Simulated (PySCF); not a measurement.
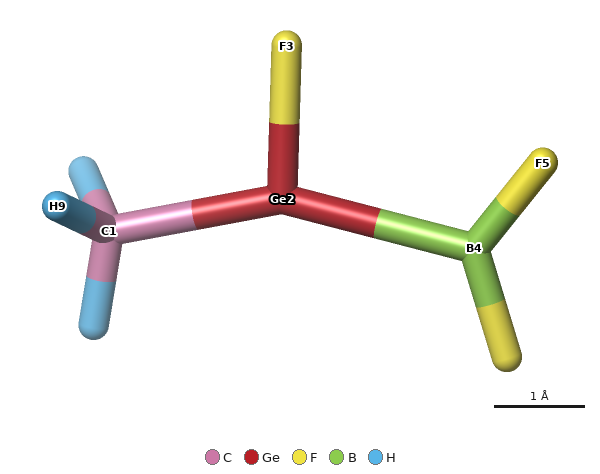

**Figure 1.** The structure as given in the input (stick view, seen at a tilt; atoms are numbered from 1 in the order of the input). Sticks mark near contacts. Bond lengths as drawn: B–F 1.27 to 1.28 Å, B–Ge 2.23 Å, C–Ge 2.00 Å, C–H 1.09 to 1.10 Å and F–Ge 1.73 Å.

## Excited-state calculation of CH3BF3Ge (charge +1) (part 1 of 2)

The run: excited-state calculation of CH3BF3Ge, charge +1. Method and program: NEVPT2/LANL2DZ, RHF, core potentials lanl2dz (PySCF 2.14.0).

The geometry comes from this level: GFN2-xTB. Figures and captions count atoms from 1; the log counts them from 0 in places.

**Output**
```
PySCF version 2.14.0

[INPUT] num. atoms = 9
[INPUT] num. electrons = 44
[INPUT] charge = 1
[INPUT] spin (= nelec alpha-beta = 2S) = 0
[INPUT] symmetry False subgroup None
[INPUT] Mole.unit = angstrom
[INPUT] Symbol           X                Y                Z      unit          X                Y                Z       unit  Magmom
[INPUT]  1 C      0.000000000000   0.000000000000   0.000000000000 AA    0.000000000000   0.000000000000   0.000000000000 Bohr   0.0
[INPUT]  2 Ge     2.003447000000   0.000000000000   0.000000000000 AA    3.785966135081   0.000000000000   0.000000000000 Bohr   0.0
[INPUT]  3 F      2.414961992286   0.000000000000   1.679696242410 AA    4.563616766654   0.000000000000   3.174165870615 Bohr   0.0
[INPUT]  4 B      4.021994340398   0.002721180847  -0.943898837438 AA    7.600467777903   0.005142286537  -1.783710292052 Bohr   0.0
[INPUT]  5 F      5.003090140846  -0.057139711342  -0.132782606821 AA    9.454470142711  -0.107978405273  -0.250922760997 Bohr   0.0
[INPUT]  6 F      4.121268188182   0.063350253607  -2.215032448317 AA    7.788068161546   0.119714629239  -4.185804684344 Bohr   0.0
[INPUT]  7 H     -0.405737509215   0.065534972845  -1.011660367234 AA   -0.766732770879   0.123843150258  -1.911761025149 Bohr   0.0
[INPUT]  8 H     -0.322760284183   0.853940107104   0.607770447236 AA   -0.609928540992   1.613712929208   1.148519691881 Bohr   0.0
[INPUT]  9 H     -0.325000639586  -0.926873587982   0.488095292546 AA   -0.614162199125  -1.751537233379   0.922366425602 Bohr   0.0

nuclear repulsion = 171.195392839463
number of shells = 35
number of NR pGTOs = 149
number of NR cGTOs = 59
basis = lanl2dz
ecp = {'Ge': 'lanl2dz'}

******** <class 'pyscf.scf.hf.RHF'> ********
method = RHF
initial guess = minao
damping factor = 0
level_shift factor = 0.5
DIIS = <class 'pyscf.scf.diis.CDIIS'>
diis_start_cycle = 1
diis_space = 8
diis_damp = 0
SCF conv_tol = 1e-09
SCF conv_tol_grad = None
SCF max_cycles = 50
direct_scf = True
direct_scf_tol = 1e-13
Set gradient conv threshold to 3.16228e-05
Initial guess from minao.
init E= -354.313698992931
  HOMO = 0.0253467379960917  LUMO = 0.438144616050729  gap/eV = 11.23280
cycle= 1 E= -365.755902164003  delta_E= -11.4  |g|= 1.15  |ddm|=  3.4
  HOMO = -0.699296576694064  LUMO = 0.169808960514857  gap/eV = 23.64957
cycle= 2 E= -366.020230594528  delta_E= -0.264  |g|= 0.334  |ddm|= 1.08
  HOMO = -0.703276652211279  LUMO = 0.224434787412328  gap/eV = 25.24431
cycle= 3 E= -366.052389395254  delta_E= -0.0322  |g|= 0.111  |ddm|= 0.347
  HOMO = -0.67707860092192  LUMO = 0.254685822774054  gap/eV = 25.35460
cycle= 4 E= -366.058652917402  delta_E= -0.00626  |g|= 0.0489  |ddm|= 0.176
  HOMO = -0.67507654866926  LUMO = 0.26007597317221  gap/eV = 25.44680
cycle= 5 E= -366.060119614884  delta_E= -0.00147  |g|= 0.0206  |ddm|= 0.103
  HOMO = -0.674493742659664  LUMO = 0.260524597818861  gap/eV = 25.44314
cycle= 6 E= -366.06040411743  delta_E= -0.000285  |g|= 0.00909  |ddm|= 0.0512
  HOMO = -0.674396392426303  LUMO = 0.260775949761545  gap/eV = 25.44734
cycle= 7 E= -366.060464032873  delta_E= -5.99e-05  |g|= 0.0038  |ddm|= 0.0268
  HOMO = -0.674346132706283  LUMO = 0.261025482458496  gap/eV = 25.45276
cycle= 8 E= -366.060475127237  delta_E= -1.11e-05  |g|= 0.00168  |ddm|= 0.0123
  HOMO = -0.674216429728659  LUMO = 0.261097066119458  gap/eV = 25.45118
cycle= 9 E= -366.060477373194  delta_E= -2.25e-06  |g|= 0.000764  |ddm|= 0.0055
  HOMO = -0.674242981053926  LUMO = 0.261075018511224  gap/eV = 25.45130
cycle= 10 E= -366.060477861846  delta_E= -4.89e-07  |g|= 0.000341  |ddm|= 0.00247
  HOMO = -0.674236465664951  LUMO = 0.261078804710213  gap/eV = 25.45122
cycle= 11 E= -366.060477964573  delta_E= -1.03e-07  |g|= 0.00016  |ddm|= 0.00104
  HOMO = -0.674233737250727  LUMO = 0.261080893881449  gap/eV = 25.45121
cycle= 12 E= -366.060477987801  delta_E= -2.32e-08  |g|= 7.77e-05  |ddm|= 0.000447
  HOMO = -0.67423190116352  LUMO = 0.261082093705806  gap/eV = 25.45119
cycle= 13 E= -366.060477993409  delta_E= -5.61e-09  |g|= 3.65e-05  |ddm|= 0.000199
  HOMO = -0.674231873321016  LUMO = 0.261082059911267  gap/eV = 25.45119
cycle= 14 E= -366.06047799471  delta_E= -1.3e-09  |g|= 1.82e-05  |ddm|= 9.01e-05
  HOMO = -0.67423119252523  LUMO = 0.261082358730107  gap/eV = 25.45118
cycle= 15 E= -366.060477995046  delta_E= -3.36e-10  |g|= 8.58e-06  |ddm|= 4.18e-05
  HOMO = -0.674231948949085  LUMO = -0.238918259016369  gap/eV = 11.84549
```

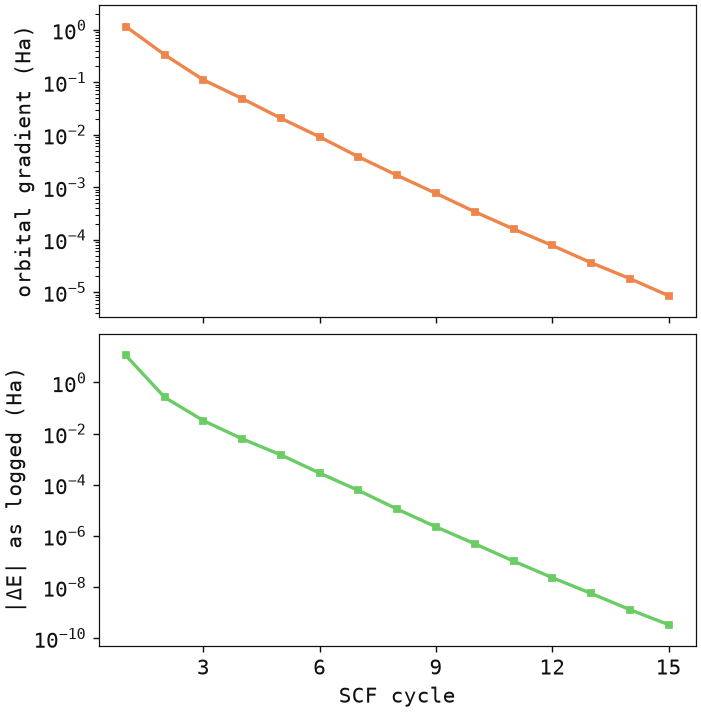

**Figure 2.** Convergence of the self-consistent field: orbital gradient and size of the energy change against the SCF cycle. The residual falls at every step.

```
Extra cycle  E= -366.060477995127  delta_E= -8.08e-11  |g|= 3.8e-06  |ddm|= 2.19e-05
converged SCF energy = -366.060477995127

******** <class 'pyscf.mp.ump2.UMP2'> ********
nocc = (np.int64(22), np.int64(22)), nmo = (59, 59)
E(UMP2) = -366.589752416192  E_corr = -0.529274421065209
E(SCS-UMP2) = -366.577437544461  E_corr = -0.51695954933424
E_corr(same-spin) = -0.136349718396936
E_corr(oppo-spin) = -0.392924702668273
natural occupations [2.     2.     2.     1.9999 1.9999 1.9922 1.992  1.9918 1.9869 1.9829
 1.9811 1.9797 1.9784 1.9771 1.9766 1.9759 1.9756 1.9733 1.9731 1.972
 1.9664 1.964  0.0399 0.0366 0.0301 0.0284 0.0275 0.0246 0.0216 0.0159
 0.0157 0.0155 0.0148 0.0136 0.0126 0.0091 0.0087 0.0083 0.0073 0.0069]

******** <class 'pyscf.mcscf.addons.StateAverageCASSCF'> ********
CAS (2e+2e, 4o), ncore = 20, nvir = 35
max_cycle_macro = 50
max_cycle_micro = 4
conv_tol = 1e-07
conv_tol_grad = None
orbital rotation max_stepsize = 0.02
orbital rotation threshold for CI restart = 0.01
augmented hessian ah_max_cycle = 30
augmented hessian ah_conv_tol = 1e-12
augmented hessian ah_linear dependence = 1e-14
augmented hessian ah_level shift = 1e-08
augmented hessian ah_start_tol = 2.5
augmented hessian ah_start_cycle = 3
augmented hessian ah_grad_trust_region = 3
kf_trust_region = 3
kf_interval = 4
ci_response_space = 4
ci_grad_trust_region = 3
with_dep4 0
natorb = False
canonicalization = True
sorting_mo_energy = False
ao2mo_level = 2
internal_rotation = False
******** <class 'pyscf.mcscf.addons.StateAverageSpinPenaltyFCISolver'> ********
max. cycles = 50
conv_tol = 1e-08
davidson only = True
linear dependence = 1e-12
level shift = 0.001
max iter space = 12
nroots = 2
pspace_size = 400
spin = None
State-average over 2 states with weights [0.5, 0.5]
CASCI E = -365.772541147926  S^2 = 0.0000000
Set conv_tol_grad to 0.000316228
macro iter   1 ( 21 JK    4 micro), CASSCF E = -365.857796149686  dE = -8.52550018e-02  S^2 = 0.0000000
               |grad[o]|=0.215  |ddm|=0.0971  |maxRot[o]|=0.233
macro iter   2 ( 21 JK    4 micro), CASSCF E = -365.914193644265  dE = -5.63974946e-02  S^2 = 0.0000000
               |grad[o]|=0.145  |ddm|=0.0993  |maxRot[o]|=0.308
macro iter   3 ( 21 JK    4 micro), CASSCF E = -365.965125781364  dE = -5.09321371e-02  S^2 = 0.0000000
               |grad[o]|=0.121  |ddm|=0.152  |maxRot[o]|= 0.24
macro iter   4 ( 21 JK    4 micro), CASSCF E = -365.975114970230  dE = -9.98918887e-03  S^2 = 0.0000000
               |grad[o]|=0.046  |ddm|=0.0622  |maxRot[o]|=0.209
macro iter   5 ( 21 JK    4 micro), CASSCF E = -365.982054618931  dE = -6.93964870e-03  S^2 = 0.0000000
               |grad[o]|=0.0163  |ddm|=0.0331  |maxRot[o]|=0.172
macro iter   6 ( 21 JK    4 micro), CASSCF E = -365.984060980884  dE = -2.00636195e-03  S^2 = 0.0000000
               |grad[o]|=0.0165  |ddm|=0.0295  |maxRot[o]|=0.0904
macro iter   7 ( 21 JK    4 micro), CASSCF E = -365.984629732174  dE = -5.68751290e-04  S^2 = 0.0000000
               |grad[o]|=0.0156  |ddm|=0.0225  |maxRot[o]|=0.0417
macro iter   8 ( 21 JK    4 micro), CASSCF E = -365.984910224658  dE = -2.80492484e-04  S^2 = 0.0000000
               |grad[o]|=0.0154  |ddm|=0.0217  |maxRot[o]|=0.0177
macro iter   9 ( 21 JK    4 micro), CASSCF E = -365.984958945346  dE = -4.87206884e-05  S^2 = 0.0000000
               |grad[o]|=0.0152  |ddm|= 0.02  |maxRot[o]|=0.00863
macro iter  10 ( 21 JK    4 micro), CASSCF E = -365.985012341179  dE = -5.33958334e-05  S^2 = 0.0000000
               |grad[o]|=0.0152  |ddm|=0.0195  |maxRot[o]|=0.00787
macro iter  11 ( 21 JK    4 micro), CASSCF E = -365.985011851314  dE =  4.89865783e-07  S^2 = 0.0000000
               |grad[o]|=0.0151  |ddm|=0.0197  |maxRot[o]|=0.00812
macro iter  12 ( 21 JK    4 micro), CASSCF E = -365.987327779505  dE = -2.31592819e-03  S^2 = 0.0000000
               |grad[o]|=0.0151  |ddm|=0.0179  |maxRot[o]|=0.0479
macro iter  13 ( 12 JK    3 micro), CASSCF E = -365.991069754550  dE = -3.74197504e-03  S^2 = 0.0000000
               |grad[o]|=0.0142  |ddm|=0.0168  |maxRot[o]|=0.0818
macro iter  14 ( 21 JK    4 micro), CASSCF E = -365.991098579141  dE = -2.88245907e-05  S^2 = 0.0000000
               |grad[o]|=0.0117  |ddm|=0.00583  |maxRot[o]|=0.00571
macro iter  15 ( 21 JK    4 micro), CASSCF E = -365.991017562517  dE =  8.10166235e-05  S^2 = 0.0000000
               |grad[o]|=0.0119  |ddm|=0.0068  |maxRot[o]|=0.00675
macro iter  16 ( 21 JK    4 micro), CASSCF E = -365.993158189873  dE = -2.14062736e-03  S^2 = 0.0000000
               |grad[o]|=0.0123  |ddm|=0.00441  |maxRot[o]|=0.0556
macro iter  17 ( 20 JK    4 micro), CASSCF E = -365.993456941056  dE = -2.98751183e-04  S^2 = 0.0000000
               |grad[o]|=0.00871  |ddm|=0.0031  |maxRot[o]|=0.0114
macro iter  18 ( 21 JK    4 micro), CASSCF E = -365.993469056192  dE = -1.21151364e-05  S^2 = 0.0000000
               |grad[o]|=0.00821  |ddm|=0.00304  |maxRot[o]|=0.00492
macro iter  19 ( 21 JK    4 micro), CASSCF E = -365.993468089230  dE =  9.66961863e-07  S^2 = 0.0000000
               |grad[o]|=0.00833  |ddm|=0.00422  |maxRot[o]|=0.00535
macro iter  20 ( 21 JK    4 micro), CASSCF E = -365.994405225910  dE = -9.37136680e-04  S^2 = 0.0000000
               |grad[o]|=0.00857  |ddm|=0.00133  |maxRot[o]|=0.0405
macro iter  21 ( 21 JK    4 micro), CASSCF E = -365.994422799173  dE = -1.75732627e-05  S^2 = 0.0000000
               |grad[o]|=0.00524  |ddm|=0.00227  |maxRot[o]|=0.00603
macro iter  22 ( 21 JK    4 micro), CASSCF E = -365.994426461815  dE = -3.66264169e-06  S^2 = 0.0000000
               |grad[o]|=0.00538  |ddm|=0.00342  |maxRot[o]|=0.00595
macro iter  23 ( 17 JK    4 micro), CASSCF E = -365.994546109941  dE = -1.19648126e-04  S^2 = 0.0000000
               |grad[o]|=0.00547  |ddm|=0.0015  |maxRot[o]|=0.00769
macro iter  24 ( 17 JK    4 micro), CASSCF E = -365.994545392538  dE =  7.17402656e-07  S^2 = 0.0000000
               |grad[o]|=0.00482  |ddm|=0.0022  |maxRot[o]|=0.000911
macro iter  25 ( 19 JK    4 micro), CASSCF E = -365.994915178270  dE = -3.69785732e-04  S^2 = 0.0000000
               |grad[o]|=0.00486  |ddm|=0.000785  |maxRot[o]|=0.033
macro iter  26 ( 10 JK    4 micro), CASSCF E = -365.994974736738  dE = -5.95584685e-05  S^2 = 0.0000000
               |grad[o]|=0.00215  |ddm|=0.00159  |maxRot[o]|=0.0105
macro iter  27 ( 10 JK    4 micro), CASSCF E = -365.995006477544  dE = -3.17408058e-05  S^2 = 0.0000000
               |grad[o]|=0.00145  |ddm|=0.000816  |maxRot[o]|=0.0103
macro iter  28 ( 13 JK    3 micro), CASSCF E = -365.995013205480  dE = -6.72793567e-06  S^2 = 0.0000000
               |grad[o]|=0.000641  |ddm|=0.000351  |maxRot[o]|=0.00647
macro iter  29 (  6 JK    1 micro), CASSCF E = -365.995013374575  dE = -1.69095415e-07  S^2 = 0.0000000
               |grad[o]|=0.000102  |ddm|=6.05e-05  |maxRot[o]|=0.00115
macro iter  30 (  1 JK    1 micro), CASSCF E = -365.995013374653  dE = -7.76481102e-11  S^2 = 0.0000000
               |grad[o]|=2.42e-05  |ddm|=6.06e-06  |maxRot[o]|=    0
1-step CASSCF converged in  30 macro (545 JK 112 micro) steps
CASSCF canonicalization
Density matrix diagonal elements [1.7801796  1.65931528 0.29777185 0.26273326]
CASSCF energy = -365.995013374653
CASCI E = -365.995013374653  E(CI) = -4.77654862029249  S^2 = 0.0000000
CASCI state-averaged energy = -365.995013374653
CASCI energy for each state
  State 0 weight 0.5  E = -366.074802573283 S^2 = 0.0000000
  State 1 weight 0.5  E = -365.915224176023 S^2 = 0.0000000
```

Time and hardware: the PySCF run behind this (9 atoms in its input) took 42 s (wall time) on one thread of Arm Neoverse V1. The host was shared with other jobs.
